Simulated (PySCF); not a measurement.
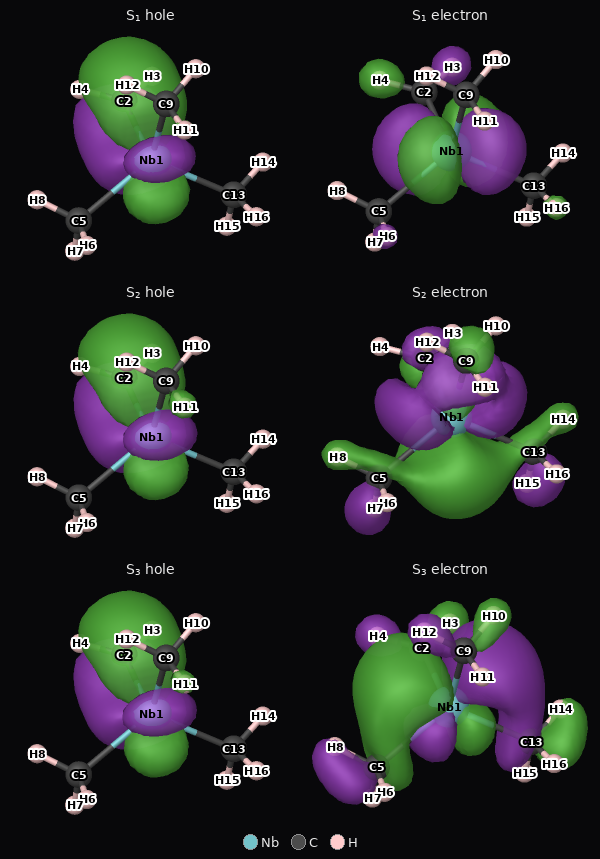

Nb(CH2)Me3 (C4H11Nb). Leading natural transition orbitals (TDA singlet states).

Computed with PySCF, LC-wPBE/def2-SVP, geometry: GFN2-xTB. Core potentials replace the inner electrons of Nb; spin–orbit coupling isn't included. This is a single-reference result, which may miss multireference character in this system. No frequency check shows the geometry to be a minimum. GFN2-xTB bond lengths at metals and heavier atoms can be off by up to 0.1 Å and shapes distorted, which carries into these values. Without diffuse functions Rydberg states are missing, so the states' numbers hold for this basis only.

Cartesian coordinates (Å):

```
Nb1     -0.0039   -0.0458   -0.0004
C2       0.0051    0.3601   -1.9536
H3       0.9064    0.4603   -2.5687
H4      -0.8908    0.4989   -2.5694
C5      -1.9669   -1.0134    0.4729
H6      -2.1413   -0.9778    1.5589
H7      -1.9772   -2.0721    0.1773
H8      -2.8309   -0.5338   -0.0105
C9       0.1025    2.0572    0.8242
H10      0.9660    2.6206    0.4555
H11      0.1828    2.0038    1.9218
H12     -0.7917    2.6435    0.5852
C13      1.8768   -1.1736    0.4558
H14      2.7720   -0.7748   -0.0434
H15      1.7921   -2.2324    0.1729
H16      2.0670   -1.1415    1.5395
```

Question: Give the energy and character of each state.

Answer: By state:
- S₁: 2.03 eV (611 nm), f = 0.001 (very weak), mixed metal–ligand; the leading pair carries 100 %; hole on C2 (45 %) and Nb1 (41 %), electron on Nb1 (79 %) and C2 (5 %); their centroids lie 1.1 Å apart.
- S₂: 3.41 eV (363 nm), f = 0.030, mixed metal–ligand; the leading pair carries 96 %; hole on C2 (44 %) and Nb1 (41 %), electron on Nb1 (70 %) and C5 and C13 (6 % each); their centroids lie 1.2 Å apart.
- S₃: 3.52 eV (352 nm), f = 0.000 (very weak), mixed metal–ligand; the leading pair carries 95 %; hole on C2 (43 %) and Nb1 (41 %), electron on Nb1 (67 %) and C5 and C13 (7 % each); their centroids lie 1.0 Å apart.

Run time: 9.2 min on 1 thread of Intel(R) Xeon(R) Processor @ 2.50GHz (Skylake/Cascade Lake), with other jobs on the host, peak memory 0.78 GiB.
